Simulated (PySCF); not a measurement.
# Single-point calculation, with input and output: SiH (charge −1)

System: SiH, charge −1.
Method: RPA (PBE)/def2-TZVPPD, RKS (PySCF 2.14.0).

The run did not end well. The geometry is that of the parent species in another charge or spin state. The geometry comes from this level: GFN2-xTB.

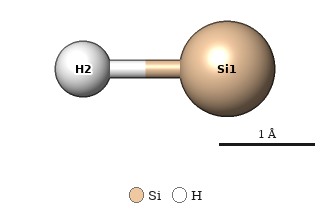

Figure 1. The structure (ball-and-stick view, seen on its broad side; atoms are numbered from 1 in the order of the input). Bond lengths as drawn: H–Si 1.52 Å.

## Input file (run.py)
```python
from pyscf import gto, dft
from pyscf.gw.rpa import RPA

system = gto.M(
    atom='geometry.xyz',
    basis='def2-tzvppd',
    charge=-1,
    verbose=3,
    max_memory=1860,
)

mf = dft.RKS(system)
mf.xc = 'pbe'
mf.grids.level = 5
mf.conv_tol = 1e-10
mf.kernel()
if not mf.converged:
    mf = mf.newton().run(mf.mo_coeff, mf.mo_occ)

rpa = RPA(mf, frozen=5)
rpa.kernel()
e_exx = mf.to_hf().energy_tot(mf.make_rdm1())
e_tot = e_exx + rpa.e_corr
print(f'total energy: {e_tot:.8f} hartree')
```

## File geometry.xyz
```
2

Si     0.000000     0.000000     0.000000
H      0.000000     0.000000     1.516560
```

Command:
```bash
OMP_NUM_THREADS=1 python run.py
```

## What the program printed
```
SCF not converged.
SCF energy = -289.836860061283

WARN: HOMO 0.10036491887196144 > LUMO 0.08121711755479043 was found in the canonicalized orbitals.

converged SCF energy = -289.840260588258

WARN: RPA code is not well-defined for degenerate systems!

WARN: Lowest orbital energy difference: -1.9148e-02

RuntimeWarning: invalid value encountered in log
E(RPA) = nan  E_corr = nan  E_hf = -289.389959691501
total energy: nan hartree
```

## Outcome

| quantity | value |
| --- | --- |
| outcome | ended with an error |
| SCF energy | −289.840261 hartree |
| basis functions | 65 |
| HOMO of the SCF reference | 2.73 eV |
| LUMO of the SCF reference | 2.21 eV |
| hardware | 1 thread of Arm Neoverse V2, 24 GiB of memory available, shared host |
| wall time | 12 s |
| peak memory | 0.33 GiB |

## What went wrong

The run ended with an error. Further notes kept with the run: dipole of an ion depends on the origin; occupied level above an empty one; RPA on degenerate levels.
